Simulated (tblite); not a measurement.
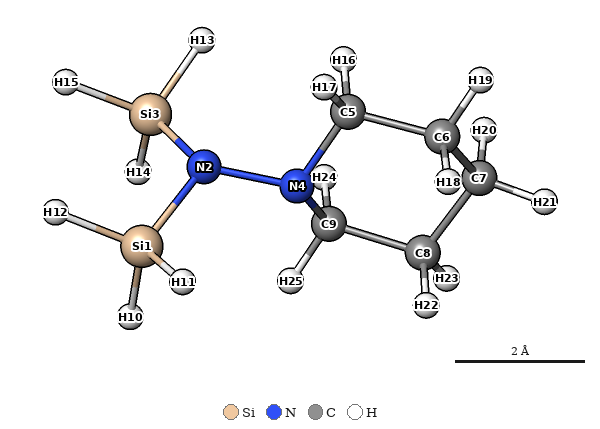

**Figure 1.** The structure as given in the input (ball-and-stick view, seen at a tilt; atoms are numbered from 1 in the order of the input). Bond lengths as drawn: C–C 1.53 Å, C–H 1.09 to 1.10 Å, C–N 1.46 to 1.49 Å, H–Si 1.47 to 1.50 Å, N–N 1.48 Å and N–Si 1.70 Å.

## Geometry relaxation, with input and output: C$_{5}$H$_{16}$N$_{2}$Si$_{2}$ (part 1 of 4)

- system: C$_{5}$H$_{16}$N$_{2}$Si$_{2}$
- method: GFN2-xTB geometry optimisation, gas phase (tblite 0.8.0)

## The program's output
```
step      E/eV     max force
  0    -767.42690    2.292
  1    -767.56598    0.497
  2    -767.59490    0.478
  3    -767.63323    0.538
  4    -767.66576    0.631
  5    -767.69846    0.417
  6    -767.71700    0.275
  7    -767.72948    0.288
  8    -767.74114    0.280
  9    -767.75332    0.254
 10    -767.76556    0.239
 11    -767.77814    0.308
 12    -767.78952    0.265
 13    -767.79857    0.176
 14    -767.80528    0.173
 15    -767.81071    0.159
 16    -767.81626    0.245
 17    -767.82200    0.223
 18    -767.82696    0.126
 19    -767.83100    0.120
 20    -767.83453    0.123
 21    -767.83793    0.147
 22    -767.84138    0.119
 23    -767.84493    0.116
 24    -767.84853    0.122
 25    -767.85178    0.128
 26    -767.85401    0.068
 27    -767.85521    0.059
 28    -767.85599    0.057
 29    -767.85673    0.060
 30    -767.85743    0.051
 31    -767.85797    0.047
 32    -767.85838    0.045
 33    -767.85874    0.055
 34    -767.85911    0.041
 35    -767.85954    0.053
 36    -767.86005    0.047
 37    -767.86061    0.050
 38    -767.86113    0.047
 39    -767.86150    0.038
 40    -767.86178    0.036
 41    -767.86210    0.041
 42    -767.86259    0.054
 43    -767.86322    0.056
 44    -767.86385    0.055
 45    -767.86435    0.051
 46    -767.86478    0.056
 47    -767.86525    0.051
 48    -767.86572    0.045
 49    -767.86613    0.043
 50    -767.86652    0.042
 51    -767.86698    0.052
 52    -767.86755    0.048
 53    -767.86811    0.055
 54    -767.86858    0.049
 55    -767.86898    0.050
 56    -767.86939    0.061
 57    -767.86981    0.051
 58    -767.87017    0.036
 59    -767.87049    0.039
 60    -767.87087    0.043
 61    -767.87136    0.066
 62    -767.87199    0.073
 63    -767.87270    0.058
 64    -767.87350    0.061
 65    -767.87439    0.072
 66    -767.87530    0.061
 67    -767.87606    0.050
 68    -767.87658    0.041
 69    -767.87695    0.037
 70    -767.87727    0.038
 71    -767.87752    0.056
 72    -767.87790    0.057
 73    -767.87840    0.045
 74    -767.87888    0.045
 75    -767.87952    0.050
 76    -767.88019    0.064
 77    -767.88092    0.060
 78    -767.88173    0.056
 79    -767.88265    0.063
 80    -767.88355    0.067
 81    -767.88434    0.078
 82    -767.88488    0.074
 83    -767.88526    0.068
 84    -767.88585    0.042
 85    -767.88646    0.046
 86    -767.88694    0.043
 87    -767.88766    0.053
 88    -767.88829    0.062
 89    -767.88888    0.057
 90    -767.88939    0.044
 91    -767.88981    0.042
 92    -767.89008    0.034
 93    -767.89025    0.031
 94    -767.89040    0.029
 95    -767.89054    0.027
 96    -767.89067    0.020
 97    -767.89072    0.017
 98    -767.89079    0.018
 99    -767.89089    0.025
100    -767.89105    0.029
101    -767.89125    0.025
102    -767.89142    0.024
103    -767.89156    0.021
104    -767.89168    0.021
105    -767.89183    0.021
106    -767.89196    0.018
107    -767.89204    0.015
108    -767.89208    0.012
109    -767.89212    0.011
110    -767.89215    0.012
111    -767.89220    0.014
112    -767.89224    0.013
113    -767.89228    0.016
114    -767.89234    0.017
115    -767.89241    0.018
116    -767.89249    0.018
117    -767.89256    0.018
118    -767.89264    0.016
119    -767.89272    0.017
120    -767.89279    0.015
121    -767.89284    0.016
122    -767.89289    0.017
123    -767.89295    0.017
124    -767.89303    0.021
125    -767.89311    0.022
126    -767.89317    0.014
127    -767.89322    0.013
128    -767.89326    0.015
129    -767.89331    0.021
130    -767.89335    0.018
131    -767.89338    0.010
```

## Trajectory as extended XYZ (Å, eV, eV/Å), 33 of the 132 frames kept, from step=0 to step=131
```
25
Properties=species:S:1:pos:R:3:forces:R:3 step=0 energy=-767.42690
Si   -2.6272    1.3062    0.4950   -0.9080   1.9420   0.8100
N    -1.6556    0.1407   -0.2614    2.1410  -0.0010  -0.2370
Si   -2.4014   -1.3857   -0.1875   -0.6220  -1.7430  -0.3030
N    -0.2017    0.3442   -0.1092   -0.4030  -0.0420   0.3640
C     0.5036    0.0914   -1.3623   -0.1930   0.1700   0.0250
C     1.9574    0.5460   -1.2732    0.2090   0.2020   0.3130
C     2.6744   -0.1077   -0.0963    0.0760  -0.2020   0.2070
C     1.8892    0.1000    1.1996   -0.0460   0.0550  -0.0740
C     0.4349   -0.3621    1.0372   -0.3840   0.3580  -0.4860
H    -2.6700    1.0752    1.9676   -0.0730   0.1050  -0.3090
H    -2.0874    2.6601    0.2309    0.0250  -0.4270   0.0400
H    -4.0207    1.2653   -0.0475    0.5710  -0.1230   0.1730
H    -1.6115   -2.3417   -0.9762    0.0040   0.0940   0.0450
H    -2.4486   -1.8702    1.2087   -0.0880  -0.0300  -0.1580
H    -3.7791   -1.3192   -0.7687    0.6470   0.0830   0.2640
H     0.4686   -0.9676   -1.6322   -0.0100  -0.2990  -0.0410
H     0.0284    0.6597   -2.1781   -0.1550  -0.1340   0.3790
H     1.9987    1.6320   -1.1558   -0.1290  -0.0280   0.0860
H     2.4881    0.3086   -2.1951   -0.1120  -0.0980  -0.1060
H     2.7908   -1.1832   -0.2795   -0.0900   0.1030  -0.0150
H     3.6785    0.3105    0.0201   -0.0540  -0.0010  -0.0670
H     1.9075    1.1589    1.4762   -0.0930  -0.0660  -0.1360
H     2.3626   -0.4539    2.0245   -0.1870   0.0450  -0.2290
H     0.4068   -1.4546    0.8993   -0.0080  -0.0040  -0.0880
H    -0.0975   -0.1287    1.9732   -0.1210   0.0400  -0.4560
25
Properties=species:S:1:pos:R:3:forces:R:3 step=4 energy=-767.66576
Si   -2.6301    1.3743    0.5205    0.3930  -0.4380  -0.1330
N    -1.6188    0.1349   -0.2183   -0.2460  -0.0990   0.1750
Si   -2.3907   -1.4490   -0.2018    0.4600   0.3940   0.1760
N    -0.2021    0.3515   -0.1002   -0.1340   0.0530  -0.0900
C     0.5043    0.0894   -1.3460   -0.1190  -0.0540  -0.0810
C     1.9638    0.5501   -1.2566   -0.1670   0.0090  -0.0930
C     2.6774   -0.1134   -0.0857   -0.0440   0.0340  -0.1620
C     1.8738    0.1041    1.1873    0.0500   0.0320   0.0000
C     0.4221   -0.3468    1.0062    0.1040  -0.1030   0.1540
H    -2.6839    1.0935    1.9521   -0.0800   0.1430   0.2280
H    -2.0639    2.6617    0.2283    0.2740   0.3290  -0.0750
H    -3.9724    1.2522   -0.0345   -0.0290  -0.0300  -0.0640
H    -1.5938   -2.3606   -0.9911    0.1960  -0.2040  -0.1610
H    -2.4634   -1.8852    1.1965   -0.0510  -0.2000   0.0050
H    -3.7273   -1.3078   -0.7500   -0.0390   0.0600  -0.0840
H     0.4678   -0.9812   -1.6269    0.0220   0.0610   0.1290
H     0.0018    0.6509   -2.1384   -0.0780  -0.0080   0.0480
H     1.9859    1.6361   -1.1403   -0.0230  -0.0500   0.0730
H     2.4695    0.3015   -2.1948   -0.0600   0.0300   0.0510
H     2.7802   -1.1827   -0.2814   -0.0270  -0.0380   0.0130
H     3.6782    0.3090    0.0165    0.0310  -0.0330   0.0520
H     1.8954    1.1590    1.4585   -0.0750   0.0880  -0.0680
H     2.3361   -0.4532    2.0040   -0.1100  -0.0510   0.0670
H     0.4022   -1.4453    0.8825   -0.0480  -0.0010  -0.1580
H    -0.1229   -0.1188    1.9227   -0.1970   0.0780  -0.0050
25
Properties=species:S:1:pos:R:3:forces:R:3 step=8 energy=-767.74114
Si   -2.5831    1.3844    0.5259   -0.1160   0.1770   0.1100
N    -1.6118    0.1198   -0.1729    0.0820   0.0670  -0.1510
Si   -2.3312   -1.4620   -0.1970   -0.1420  -0.2370  -0.0460
N    -0.2065    0.3604   -0.0974    0.0980   0.0330   0.0490
C     0.4852    0.0857   -1.3412    0.0080   0.0610  -0.0170
C     1.9415    0.5517   -1.2575    0.0240  -0.0030   0.0120
C     2.6695   -0.1142   -0.0957   -0.0830  -0.0400   0.0860
C     1.8663    0.1103    1.1807   -0.0700  -0.0270   0.0670
C     0.4183   -0.3435    1.0024   -0.0570   0.0220   0.0060
H    -2.7049    1.1378    1.9749    0.0390   0.1830  -0.0150
H    -2.0047    2.6933    0.2182    0.0790  -0.2090   0.0270
H    -3.9320    1.2398   -0.0350    0.1260   0.0490  -0.0250
H    -1.5535   -2.3953   -1.0180    0.0240   0.1080   0.0950
H    -2.4783   -1.9352    1.1875    0.0820  -0.1700  -0.0480
H    -3.6778   -1.2907   -0.7476    0.1590  -0.0010  -0.0510
H     0.4677   -0.9863   -1.6018   -0.0700  -0.0170   0.0340
H    -0.0351    0.6457   -2.1176   -0.0480  -0.0300  -0.1530
H     1.9700    1.6331   -1.1188   -0.0590   0.0120  -0.0210
H     2.4458    0.3046   -2.1924   -0.0300   0.0700  -0.0760
H     2.7676   -1.1868   -0.2821   -0.0290   0.0040  -0.0180
H     3.6766    0.3001    0.0188   -0.1100  -0.0360  -0.0540
H     1.8750    1.1718    1.4349    0.0020  -0.0300   0.0030
H     2.3025   -0.4577    2.0037    0.0440   0.0770   0.0660
H     0.3908   -1.4387    0.8454   -0.0190   0.0240   0.0170
H    -0.1689   -0.1037    1.8917    0.0640  -0.0860   0.1030
25
Properties=species:S:1:pos:R:3:forces:R:3 step=12 energy=-767.78952
Si   -2.5576    1.4009    0.5450    0.0440  -0.1430  -0.0600
N    -1.6066    0.1194   -0.1760   -0.1860  -0.0330   0.1860
Si   -2.3013   -1.4904   -0.1925    0.0840   0.2180   0.0380
N    -0.2041    0.3771   -0.0901   -0.1840   0.0010  -0.0480
C     0.4670    0.0947   -1.3475    0.0020  -0.0740   0.0830
C     1.9219    0.5536   -1.2619   -0.0140   0.0290   0.0260
C     2.6391   -0.1235   -0.0930    0.0270   0.0050  -0.0620
C     1.8500    0.1087    1.1936    0.0100   0.0150  -0.0830
C     0.4051   -0.3408    1.0108    0.0020   0.0100  -0.0710
H    -2.7076    1.2270    2.0017    0.0730   0.0790  -0.0470
H    -1.9282    2.6707    0.2156    0.1010  -0.0370  -0.0040
H    -3.8814    1.2481   -0.0495   -0.0560   0.0720  -0.0250
H    -1.5081   -2.3969   -1.0158    0.0910   0.0080   0.0080
H    -2.4620   -2.0286    1.1685    0.0970  -0.0520  -0.0700
H    -3.6148   -1.2791   -0.7722   -0.1030  -0.0340  -0.1010
H     0.4470   -0.9867   -1.5713   -0.0560   0.0260  -0.0590
H    -0.0686    0.6298   -2.1434    0.1020  -0.1060   0.1720
H     1.9429    1.6326   -1.1090   -0.0190   0.0470  -0.0070
H     2.4222    0.3296   -2.2073    0.0090   0.0030   0.0650
H     2.7465   -1.1928   -0.2861   -0.1220  -0.0470   0.0010
H     3.6464    0.2841    0.0092    0.0150   0.0400   0.0030
H     1.8591    1.1759    1.4218   -0.0060  -0.0220   0.0580
H     2.2923   -0.4398    2.0291    0.0220   0.0700  -0.0530
H     0.3755   -1.4308    0.8231   -0.0100  -0.0020   0.1030
H    -0.1854   -0.1185    1.9065    0.0790  -0.0750  -0.0540
25
Properties=species:S:1:pos:R:3:forces:R:3 step=16 energy=-767.81626
Si   -2.5484    1.4053    0.5491   -0.0820   0.1600  -0.0030
N    -1.6217    0.1139   -0.1515    0.0820  -0.0120  -0.0110
Si   -2.2864   -1.4905   -0.1931   -0.1240  -0.1860  -0.1010
N    -0.2237    0.3806   -0.0853    0.1110  -0.0870   0.0870
C     0.4550    0.0878   -1.3347   -0.0230  -0.0060  -0.0180
C     1.9065    0.5592   -1.2578   -0.0200  -0.0120   0.0170
C     2.6272   -0.1265   -0.0995    0.0020   0.0390   0.0340
C     1.8422    0.1125    1.1865    0.0110   0.0410   0.0250
C     0.3985   -0.3388    1.0060    0.0400  -0.0560   0.0950
H    -2.6934    1.2919    2.0082    0.0290   0.0000   0.0080
H    -1.8651    2.6450    0.2127    0.0620   0.0010  -0.0380
H    -3.8658    1.2697   -0.0622   -0.0730   0.0750   0.0100
H    -1.4667   -2.3877   -1.0086    0.0440   0.0670  -0.0030
H    -2.4315   -2.0894    1.1431    0.0390   0.0180  -0.0270
H    -3.5934   -1.2826   -0.8035   -0.0090  -0.0710  -0.0110
H     0.4263   -0.9889   -1.5647    0.0350  -0.0760   0.0190
H    -0.0726    0.6078   -2.1336   -0.0700   0.0980  -0.0380
H     1.9229    1.6400   -1.1043   -0.0340  -0.0230   0.0260
H     2.4095    0.3439   -2.2032   -0.0290  -0.0190   0.0200
H     2.7102   -1.2011   -0.2890   -0.0360   0.0690  -0.0110
H     3.6342    0.2806    0.0032    0.0480  -0.0420  -0.0210
H     1.8490    1.1766    1.4240   -0.0150   0.0580  -0.0360
H     2.2905   -0.4181    2.0296    0.0020  -0.0480  -0.0660
H     0.3662   -1.4285    0.8285    0.0350  -0.0500  -0.0180
H    -0.1802   -0.1383    1.9093   -0.0240   0.0620   0.0570
25
Properties=species:S:1:pos:R:3:forces:R:3 step=20 energy=-767.83453
Si   -2.5490    1.4270    0.5447    0.0910  -0.0690  -0.0330
N    -1.6295    0.1035   -0.1273   -0.0710  -0.0130   0.0060
Si   -2.2908   -1.5087   -0.2103    0.0820   0.0890   0.0230
N    -0.2276    0.3635   -0.0692   -0.0820  -0.0010  -0.0410
C     0.4409    0.0787   -1.3272    0.0040   0.0130   0.0120
C     1.8896    0.5621   -1.2522    0.0030   0.0120  -0.0150
C     2.6183   -0.1193   -0.1001   -0.0320  -0.0060   0.0080
C     1.8401    0.1235    1.1867   -0.0100  -0.0300   0.0480
C     0.4014   -0.3495    1.0212   -0.0340   0.0130  -0.0180
H    -2.6752    1.3408    2.0122   -0.0180  -0.0040  -0.0720
H    -1.8026    2.6293    0.1995   -0.0160   0.0140  -0.0520
H    -3.8738    1.3077   -0.0684    0.0500   0.0820   0.0630
H    -1.4218   -2.3684   -1.0091    0.0220   0.0020  -0.0900
H    -2.3997   -2.1309    1.1174   -0.0480   0.0130  -0.0030
H    -3.5894   -1.3048   -0.8339   -0.0320  -0.0760  -0.0050
H     0.4190   -1.0018   -1.5573    0.0330   0.0630  -0.0040
H    -0.0881    0.6085   -2.1246   -0.0480  -0.0260   0.0810
H     1.8990    1.6415   -1.0951   -0.0450   0.0100   0.0050
H     2.3942    0.3499   -2.1956   -0.0220  -0.0060  -0.0470
H     2.6741   -1.1935   -0.2927    0.0420  -0.0040   0.0080
H     3.6355    0.2686   -0.0064   -0.0360  -0.0330  -0.0280
H     1.8375    1.1899    1.4191   -0.0110  -0.0150  -0.0130
H     2.2946   -0.4126    2.0185    0.0730  -0.0120   0.0720
H     0.3706   -1.4393    0.8352    0.0820  -0.0050   0.0830
H    -0.1784   -0.1414    1.9242    0.0230  -0.0110   0.0130
25
Properties=species:S:1:pos:R:3:forces:R:3 step=25 energy=-767.85178
Si   -2.5241    1.4433    0.5311   -0.0260   0.0750   0.0190
N    -1.6439    0.0883   -0.1115    0.0680   0.0000  -0.0390
Si   -2.2802   -1.5228   -0.2300   -0.0530  -0.1120  -0.0310
N    -0.2422    0.3429   -0.0524    0.1010  -0.0080   0.0620
C     0.4233    0.0755   -1.3123    0.0170   0.0000  -0.0070
C     1.8668    0.5693   -1.2493    0.0090  -0.0010   0.0360
C     2.6006   -0.1175   -0.1018    0.0200  -0.0320   0.0000
C     1.8388    0.1256    1.1967    0.0170   0.0140  -0.0430
C     0.4004   -0.3583    1.0389    0.0560  -0.0270   0.0610
H    -2.6629    1.3863    1.9937    0.0210  -0.0130   0.0270
H    -1.7459    2.6191    0.1621   -0.0180   0.0020  -0.0470
H    -3.8634    1.3799   -0.0514    0.0200   0.0230  -0.0210
H    -1.3746   -2.3405   -1.0424   -0.0590   0.0310  -0.0170
H    -2.3884   -2.1653    1.0883   -0.0340   0.0010  -0.0110
H    -3.5865   -1.3607   -0.8604    0.0550  -0.0350   0.0270
H     0.4249   -0.9991   -1.5538   -0.0340  -0.0410  -0.0160
H    -0.1269    0.6041   -2.0922   -0.0410   0.0060  -0.0370
H     1.8610    1.6475   -1.0852    0.0380   0.0110  -0.0130
H     2.3658    0.3571   -2.1982   -0.0460   0.0510   0.0300
H     2.6512   -1.1916   -0.2938   -0.0150  -0.0390  -0.0180
H     3.6257    0.2492   -0.0237   -0.0170   0.0640   0.0070
H     1.8234    1.1949    1.4136    0.0410  -0.0190   0.0420
H     2.3166   -0.4037    2.0263   -0.0570   0.0820  -0.0450
H     0.4026   -1.4508    0.8724   -0.0500  -0.0110   0.0110
H    -0.1730   -0.1484    1.9445   -0.0130  -0.0240   0.0250
```
